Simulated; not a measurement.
# Ba on W(110): change of the work function, part 2 of 3

How does one ordered layer of Ba (hollow site) change the work function of W(110), and what dipole does each adsorbate carry?

Plane-wave DFT, PBE, built-in PAW.

So far, work function, upper face (eV): step 2 (the clean slab) 4.84.

**3. The covered slab**

System of this step: BaW16 (Ba/W(110)). The cell holds 17 atoms: 16 W and 1 Ba. Its edges and angles: a = 5.473 Å, b = 5.473 Å, c = 28.272 Å, α = 90.0°, β = 90.0°, γ = 70.5°. Vacuum lies along c.

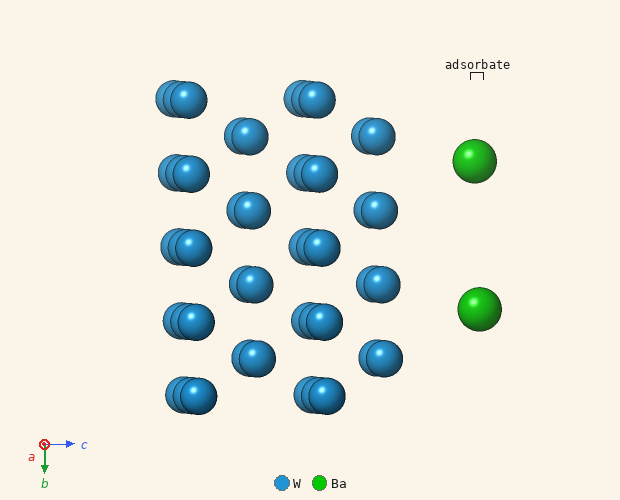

The cell of this step (tungsten blue, barium green). 1×2×1 cells are drawn. Some periodic images of atoms are drawn too.

The clean slab as it ended is repeated in the plane and the adsorbate is set on one face; the cell's size fixes the coverage, and the k-mesh shrinks with it to keep the sampling density about even. Adsorbate and upper layers relax, since the dipole depends on the height.

The input, input.yaml:

```yaml
crystal:
  lattice:
    - [4.468914857, -3.16, 0.0]
    - [4.468914857, 3.16, 0.0]
    - [0.0, 0.0, 28.2724465522]
  atoms:
    - { symbol: W, position: [0.0, 0.0, 0.318331135] }
    - { symbol: W, position: [0.25, 0.25, 0.397364176] }
    - { symbol: W, position: [0.0, 0.0, 0.4777369609] }
    - { symbol: W, position: [0.25, 0.25, 0.5552742507] }
    - { symbol: W, position: [0.0, 0.5, 0.318331135] }
    - { symbol: W, position: [0.25, 0.75, 0.397364176] }
    - { symbol: W, position: [0.0, 0.5, 0.4777369609] }
    - { symbol: W, position: [0.25, 0.75, 0.5552742507] }
    - { symbol: W, position: [0.5, 0.0, 0.318331135] }
    - { symbol: W, position: [0.75, 0.25, 0.397364176] }
    - { symbol: W, position: [0.5, 0.0, 0.4777369609] }
    - { symbol: W, position: [0.75, 0.25, 0.5552742507] }
    - { symbol: W, position: [0.5, 0.5, 0.318331135] }
    - { symbol: W, position: [0.75, 0.75, 0.397364176] }
    - { symbol: W, position: [0.5, 0.5, 0.4777369609] }
    - { symbol: W, position: [0.75, 0.75, 0.5552742507] }
    - { symbol: Ba, position: [0.42, 0.42, 0.681668865] }
kpoints:
  mp_grid: { grid: [6, 6, 1] }
hamiltonian:
  xc: pbe
scf:
  occupations: { method: fermi_dirac, width: 0.1 }
  convergence: { dr2_threshold: 1.0e-08 }
efield:
  axis: 3
  dipole_correction: true
  ramp_position: 0.97
  ramp_width: 0.06
relax:
  f_tol: 0.02
  max_steps: 60
  constraints: [{ sites: [0, 1, 4, 5, 8, 9, 12, 13] }]
output:
  dos: { projected: true, e_range: [-8, 4] }
  write_potential: true
  write_density: true
  volumetric_format: npy
  elf: true
```

Started as:

```bash
$ dft run input.yaml --threads 4 --pin off --max-ram 6144MiB --backend cpu --events-out ev --progress --plain --runs-dir out
```

Numbers of over 12 decimals in the logs are rounded to 6 here.

The log of the run:

```text
[...]
Crystal: 17 atoms, lattice volume = 798.514 Å³
Basis set: ecut = 420 eV, 15591 PW (Γ), exchange–correlation on 80×80×384 points (8 copies of the dense FFT grid, shifted against one another)
Bands: 141, of which v1, the nominal top of the filled ones, is band 117 counted from 1 (116 counted from 0)
Symmetry: 2 space group operations
[...]
k-points: 13 of 36 (time reversal used)
[...]
SCF iter   1: F=—  HF=-172097.231795 eV  |F-HF|=—  |Δ(HF+E_count)|=         —  Δρ=1.21e-2  dr2=5.06e1  ethr=1.77e-3  p=0.614 e·Å  D=1.39e-1 V/Å  ΔV_dip=-3.94 eV  dr2_dipole=4.34e1  V_vac-E_F(+/−)=1.45/5.38 eV  ⟨swp⟩=14.5  Hψ=11367  notcnv=0
[...]
SCF iter  12: F=-172096.202214 eV  HF=-172096.202214 eV  |F-HF|=8.44e-10  |Δ(HF+E_count)|=   2.03e-8  Δρ=5.31e-7  dr2=8.09e-9  ethr=4.27e-12  p=0.356 e·Å  D=8.07e-2 V/Å  ΔV_dip=-2.28 eV  dr2_dipole=8.70e-12  V_vac-E_F(+/−)=2.61/4.89 eV  ⟨swp⟩=12.9  Hψ=14422  notcnv=0
SCF 1 converged in 12 iterations: F = -172096.202214 eV  dr2 = 8.09e-9
[...]
relax step   1: F+E_penalty+E_count = -172096.20221417 eV  Δ(F+E_penalty+E_count) = +0.000e0 eV  max|allowed force component| = 1.175e0 eV/Å  Δτ_max = 0.0000 Å  (12 SCF iters, accepted)
[...]
SCF iter  11: F=-172096.411384 eV  HF=-172096.411384 eV  |F-HF|=8.73e-10  |Δ(HF+E_count)|=   1.19e-8  Δρ=5.72e-7  dr2=7.21e-9  ethr=4.27e-12  p=0.375 e·Å  D=8.51e-2 V/Å  ΔV_dip=-2.40 eV  dr2_dipole=6.58e-10  V_vac-E_F(+/−)=2.49/4.90 eV  ⟨swp⟩=13.1  Hψ=14928  notcnv=0
SCF 2 converged in 11 iterations: F = -172096.411384 eV  dr2 = 7.21e-9
  Residual-converged pass: ⟨swp⟩=1.1  Hψ=1886  notcnv=0  max |occ|·‖R‖ = 7.0e-9 eV (tolerance 1.0e-8 eV)  dr2=7.21e-9  dr2_onsite=6.62e-11  max |Δocc| = 4.6e-12
[...]
relax step   2: F+E_penalty+E_count = -172096.41138440 eV  Δ(F+E_penalty+E_count) = -2.092e-1 eV  max|allowed force component| = 1.143e0 eV/Å  Δτ_max = 0.1922 Å  (11 SCF iters, accepted)
SCF iter   1: F=—  HF=-172096.690806 eV  |F-HF|=—  |Δ(HF+E_count)|=         —  Δρ=3.12e-3  dr2=8.09e-1  ethr=8.82e-4  p=0.375 e·Å  D=8.51e-2 V/Å  ΔV_dip=-2.40 eV  dr2_dipole=6.29e-2  V_vac-E_F(+/−)=2.52/4.92 eV  ⟨swp⟩=6.2  Hψ=4848  notcnv=0
[...]
SCF iter  11: F=-172096.650361 eV  HF=-172096.650361 eV  |F-HF|=6.11e-10  |Δ(HF+E_count)|=   4.45e-9  Δρ=3.13e-7  dr2=3.15e-9  ethr=4.27e-12  p=0.403 e·Å  D=9.12e-2 V/Å  ΔV_dip=-2.58 eV  dr2_dipole=1.19e-10  V_vac-E_F(+/−)=2.32/4.90 eV  ⟨swp⟩=10.2  Hψ=11915  notcnv=0
SCF 3 converged in 11 iterations: F = -172096.650361 eV  dr2 = 3.15e-9
relax step   3: F+E_penalty+E_count = -172096.65036072 eV  Δ(F+E_penalty+E_count) = -2.390e-1 eV  max|allowed force component| = 8.725e-1 eV/Å  Δτ_max = 0.1951 Å  (11 SCF iters, accepted)
[...]
relax step   4: F+E_penalty+E_count = -172096.78461409 eV  Δ(F+E_penalty+E_count) = -1.343e-1 eV  max|allowed force component| = 3.540e-1 eV/Å  Δτ_max = 0.1996 Å  (10 SCF iters, accepted)
[...]
relax step   5: F+E_penalty+E_count = -172096.82466190 eV  Δ(F+E_penalty+E_count) = -4.005e-2 eV  max|allowed force component| = 8.402e-2 eV/Å  Δτ_max = 0.2000 Å  (10 SCF iters, accepted)
[...]
relax step   6: F+E_penalty+E_count = -172096.84007809 eV  Δ(F+E_penalty+E_count) = -1.542e-2 eV  max|allowed force component| = 8.019e-2 eV/Å  Δτ_max = 0.2000 Å  (10 SCF iters, accepted)
[...]
relax step   7: F+E_penalty+E_count = -172096.85028206 eV  Δ(F+E_penalty+E_count) = -1.020e-2 eV  max|allowed force component| = 4.921e-2 eV/Å  Δτ_max = 0.1943 Å  (10 SCF iters, accepted)
[...]
relax step   8: F+E_penalty+E_count = -172096.85316366 eV  Δ(F+E_penalty+E_count) = -2.882e-3 eV  max|allowed force component| = 4.471e-2 eV/Å  Δτ_max = 0.1935 Å  (10 SCF iters, accepted)
[...]
relax step   9: F+E_penalty+E_count = -172096.85051371 eV  Δ(F+E_penalty+E_count) = +2.650e-3 eV  max|allowed force component| = 1.052e-1 eV/Å  Δτ_max = 0.0301 Å  (9 SCF iters, rejected (line search))
SCF iter   1: F=—  HF=-172096.853812 eV  |F-HF|=—  |Δ(HF+E_count)|=         —  Δρ=1.10e-3  dr2=9.28e-3  ethr=3.56e-5  p=0.448 e·Å  D=1.01e-1 V/Å  ΔV_dip=-2.87 eV  dr2_dipole=1.33e-3  V_vac-E_F(+/−)=2.03/4.90 eV  ⟨swp⟩=3.3  Hψ=3404  notcnv=0
[...]
SCF iter   9: F=-172096.853570 eV  HF=-172096.853570 eV  |F-HF|=1.11e-9  |Δ(HF+E_count)|=   3.29e-9  Δρ=2.77e-7  dr2=1.91e-9  ethr=4.27e-12  p=0.448 e·Å  D=1.01e-1 V/Å  ΔV_dip=-2.87 eV  dr2_dipole=9.44e-10  V_vac-E_F(+/−)=2.03/4.90 eV  ⟨swp⟩=12.0  Hψ=14598  notcnv=0
SCF 10 converged in 9 iterations: F = -172096.853570 eV  dr2 = 1.91e-9
relax step  10: F+E_penalty+E_count = -172096.85356981 eV  Δ(F+E_penalty+E_count) = -4.062e-4 eV  max|allowed force component| = 5.167e-3 eV/Å  Δτ_max = 0.0131 Å  (9 SCF iters, accepted)
NSCF: frozen V_eff on 13 k-points
[...]
SCF converged after 9 iterations
Free energy (F): -172096.853570 eV
[...]
Internal energy: -172096.428796 eV  (E = F + TS)
E sigma→0 (E₀):  -172096.641183 eV
Entropy (-TS):   -0.424774 eV (-24.987 meV/atom)
Fermi energy:    5.625802 eV
Dipole field:    D = 0.101444 V/Å  (p = 0.447660 e·Å, saw-weighted, corrected)
Work function:   Φ+ = 2.0301 eV   Φ− = 4.8982 eV
[...]
--- Forces (eV/Å), atoms counted from 1 ---
  atom   1  W      0.00002223     0.00000000     0.38837886
  atom   2  W     -0.00914237     0.00000000    -0.30759803
  atom   3  W     -0.00067492    -0.00000000    -0.00181292
  atom   4  W      0.00254122     0.00000000     0.00516692
  atom   5  W     -0.00004271     0.00000252     0.33747119
  atom   6  W      0.00130076    -0.04566467    -0.41713019
  atom   7  W     -0.00146955    -0.00101781    -0.00126272
  atom   8  W     -0.00011813     0.00023918    -0.00000624
  atom   9  W     -0.00004271    -0.00000252     0.33747119
  atom  10  W      0.00130076     0.04566467    -0.41713019
  atom  11  W     -0.00146955     0.00101781    -0.00126272
  atom  12  W     -0.00011813    -0.00023918    -0.00000624
  atom  13  W     -0.00010179     0.00000000     0.38549563
  atom  14  W      0.01162038    -0.00000000    -0.30810387
  atom  15  W      0.00012340     0.00000000     0.00257170
  atom  16  W     -0.00181526    -0.00000000    -0.00160511
  atom  17  Ba    -0.00191441     0.00000000    -0.00063650
  max |Σ_I F_I| component: 7.59e-7 eV/Å
--- Band table (eV; the first three rows and the last of 13) ---
  k-point 0: bands = [... 113 lower, 5.9692, 5.9705, 6.1637, 6.3253, 6.3268, 6.5077, 6.5925, 6.6710, ... 20 higher]
  k-point 1: bands = [... 113 lower, 5.5316, 5.7706, 5.8551, 5.9000, 6.1118, 6.4349, 6.5123, 6.7153, ... 20 higher]
  k-point 2: bands = [... 113 lower, 5.0730, 5.1502, 5.3467, 5.5808, 5.7841, 5.8696, 6.0831, 6.2830, ... 20 higher]
  k-point 12: bands = [... 113 lower, 4.8737, 4.8822, 4.8951, 5.1048, 5.1191, 5.2304, 5.2371, 5.6879, ... 20 higher]
--- Relaxed structure (10 steps of the walk, 9 accepted, 0 SCFs on fresh bases) ---
  F+E_penalty+E_count = -172096.85356981 eV   max|allowed force component| = 5.167e-3 eV/Å
  atoms:
    - { symbol: W, position: [0.0, 0.0, 0.318331] }
    - { symbol: W, position: [0.25, 0.25, 0.397364] }
    - { symbol: W, position: [4.442838845766627e-5, 4.442838845766627e-5, 0.477546] }
    - { symbol: W, position: [0.252736, 0.252736, 0.556475] }
    - { symbol: W, position: [-5.551115123125783e-17, 0.5, 0.318331] }
    - { symbol: W, position: [0.250000, 0.75, 0.397364] }
    - { symbol: W, position: [4.3006807730616714e-5, 0.500048, 0.477387] }
    - { symbol: W, position: [0.244924, 0.755198, 0.555228] }
    - { symbol: W, position: [0.5, -5.551115123125783e-17, 0.318331] }
    - { symbol: W, position: [0.75, 0.250000, 0.397364] }
    - { symbol: W, position: [0.500048, 4.3006807730616714e-5, 0.477387] }
    - { symbol: W, position: [0.755198, 0.244924, 0.555228] }
    - { symbol: W, position: [0.5, 0.5, 0.318331] }
    - { symbol: W, position: [0.75, 0.75, 0.397364] }
    - { symbol: W, position: [0.500042, 0.500042, 0.477544] }
    - { symbol: W, position: [0.747391, 0.747391, 0.556480] }
    - { symbol: Ba, position: [0.500851, 0.500851, 0.656013] }
```

The job ended after 5.7 min (4 threads of Intel Xeon Platinum 8375C at 2.90GHz (Ice Lake), shared host; peak memory 3.2 GiB; 22 min of CPU time).

Relaxation path:

| step | energy less that of the first step (eV) | largest force component (eV/Å) |
| --- | --- | --- |
| 1 | 0.0000 | 1.1747 |
| 2 | -0.2092 | 1.1434 |
| 3 | -0.4481 | 0.8725 |
| 4 | -0.5824 | 0.3540 |
| 5 | -0.6224 | 0.0840 |
| 6 | -0.6379 | 0.0802 |
| 7 | -0.6481 | 0.0492 |
| 8 | -0.6510 | 0.0447 |
| 9 | -0.6483 | 0.1052 |
| 10 | -0.6514 | 0.0052 |

Relaxation step 9 was tried and not accepted.

The run keeps the 2 symmetry operations that it works with, so distortions that break them were not tested.

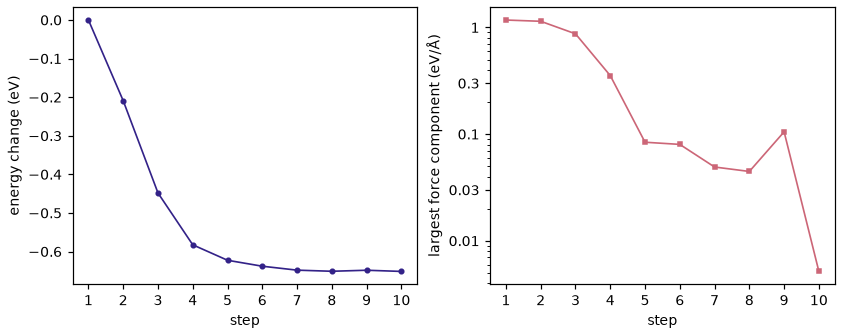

Energy and largest force along the relaxation.

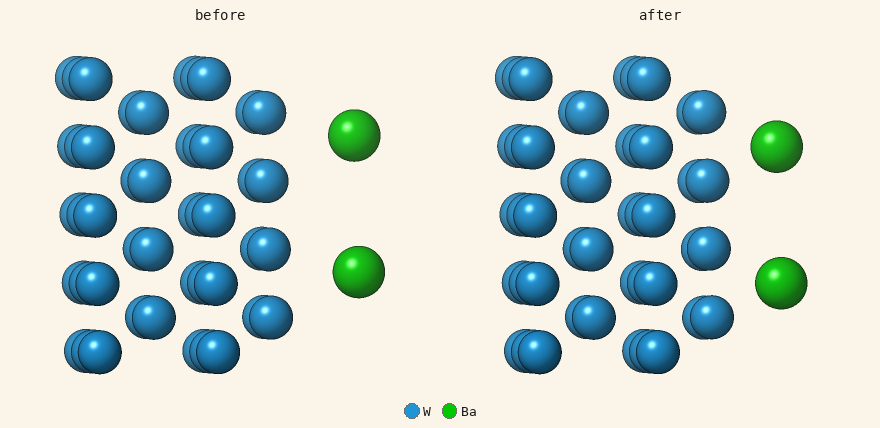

Before and after, at one scale.

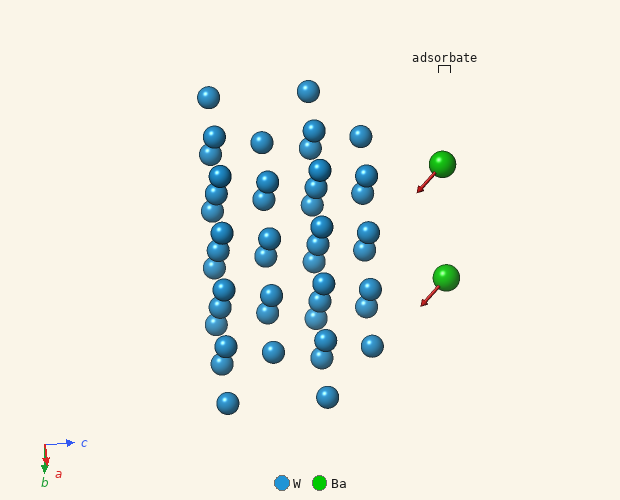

Displacements in the relaxation, exaggerated; the longest in the cell stands for 1.02 Å. 1×2×1 cells are drawn. Some periodic images of atoms are drawn too.

The atoms that moved most (Å):

| atom | dx | dy | dz | length |
| --- | --- | --- | --- | --- |
| Ba17 | 0.723 | 0.000 | -0.725 | 1.024 |
| W4 | 0.024 | 0.000 | 0.034 | 0.042 |
| W16 | -0.023 | 0.000 | 0.034 | 0.041 |
| W8 | 0.001 | 0.032 | -0.001 | 0.032 |
| W12 | 0.001 | -0.032 | -0.001 | 0.032 |
| W7 | 0.000 | 0.000 | -0.010 | 0.010 |
| W11 | 0.000 | 0.000 | -0.010 | 0.010 |
| W15 | 0.000 | 0.000 | -0.005 | 0.005 |

The relaxed structure:

```cif
data_structure
_symmetry_space_group_name_H-M 'P 1'
_symmetry_Int_Tables_number 1
_cell_length_a 5.4733
_cell_length_b 5.4733
_cell_length_c 28.2724
_cell_angle_alpha 90.000
_cell_angle_beta 90.000
_cell_angle_gamma 70.529
_cell_volume 798.51
loop_
_atom_site_label
_atom_site_type_symbol
_atom_site_fract_x
_atom_site_fract_y
_atom_site_fract_z
_atom_site_occupancy
W1 W 0.00000 0.00000 0.31833 1
W2 W 0.25000 0.25000 0.39736 1
W3 W 0.00004 0.00004 0.47755 1
W4 W 0.25274 0.25274 0.55648 1
W5 W 0.00000 0.50000 0.31833 1
W6 W 0.25000 0.75000 0.39736 1
W7 W 0.00004 0.50005 0.47739 1
W8 W 0.24492 0.75520 0.55523 1
W9 W 0.50000 0.00000 0.31833 1
W10 W 0.75000 0.25000 0.39736 1
W11 W 0.50005 0.00004 0.47739 1
W12 W 0.75520 0.24492 0.55523 1
W13 W 0.50000 0.50000 0.31833 1
W14 W 0.75000 0.75000 0.39736 1
W15 W 0.50004 0.50004 0.47754 1
W16 W 0.74739 0.74739 0.55648 1
Ba17 Ba 0.50085 0.50085 0.65601 1
```

Numbers from this step:

```yaml
energy_at_zero_smearing: -172096.6412 eV
work_function_upper_face: 2.030 eV
work_function_lower_face: 4.898 eV
dipole_along_the_normal: 0.4477 e·Å
step_between_the_vacuum_levels: -2.868 eV
```

Running mean over 2.234 Å of the planar mean; the ramp of the sawtooth is left out. The electron's electrostatic potential energy less the Fermi level by z:

| z (Å) | electron's electrostatic potential energy less the Fermi level (eV) |
| --- | --- |
| 4 | 4.90 |
| 5 | 4.89 |
| 6 | 4.75 |
| 7 | 3.27 |
| 8 | -5.75 |
| 9 | -12.2 |
| 10 | -12.6 |
| 11 | -12.7 |
| 12 | -12.5 |
| 13 | -12.6 |
| 14 | -12.7 |
| 15 | -12.6 |
| 16 | -11.6 |
| 17 | -4.15 |
| 18 | -1.52 |
| 19 | -2.22 |
| 20 | -0.0219 |
| 21 | 1.56 |
| 22 | 1.91 |
| 23 | 2.00 |
| 24 | 2.02 |
| 25 | 2.03 |

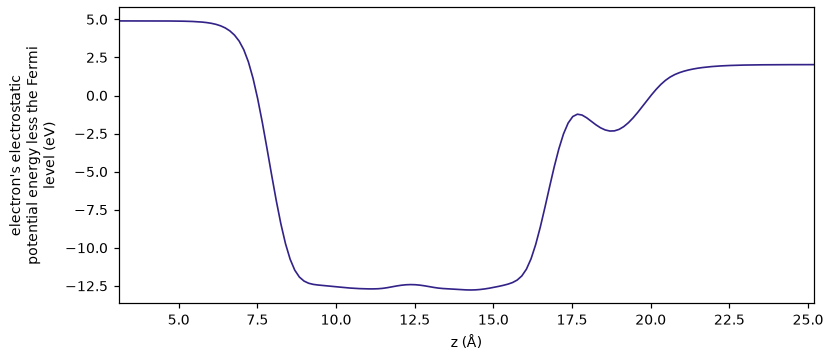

Electron's electrostatic potential energy less the Fermi level, plotted against z.

(Part 2 of 3 ends here.)

[Logs are printed without paths, hosts, clocks, repeated set-up lines and the standing remarks that a program may print on its own settings, such as how far it seeks lower states.]

[Hosts, paths, dates, database ids (printed as entryN), source tags and the programs' standing remarks are cut or masked in the printed files.]

[Maps of the electrostatic potential energy from the program leave out the sawtooth potential of an applied field or a dipole correction, so their vacuum need not be flat; planar profiles and work functions include it.]
